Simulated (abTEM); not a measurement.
# How FeSb diffracts electrons along [100]

FeSb, hexagonal, space group P6₃/mmc (No. 194), with a = 4.039 Å and c = 5.016 Å. A parallel beam of 200 keV electrons enters along [100]; the intensities behind ever thicker crystals come from a multislice simulation (abTEM), averaged over 3 snapshots of vibrating atoms. Each diffracted beam stands for itself alone; its equivalents by symmetry are as strong.

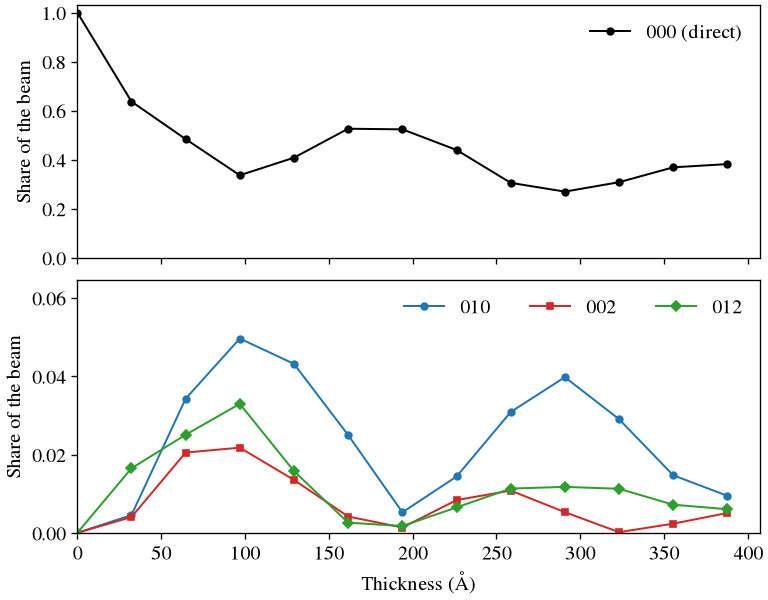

The direct beam falls to 34 % near 97 Å and is back at 53 % near 162 Å. Electrons scatter so strongly that those in the diffracted beams are scattered back again; in thick crystals intensity swings to and fro between the beams. The strongest diffracted beam, 010, reaches 5.0 % at 97 Å. The potential includes the change by bonding. With free atoms instead, the largest difference among the thicknesses shown is on 000 at 323 Å: 34.1 instead of 30.8 %.

Measured cost: 34 s on 1 thread of Arm Neoverse V1, shared host (abTEM, diffraction pattern, FeSb).
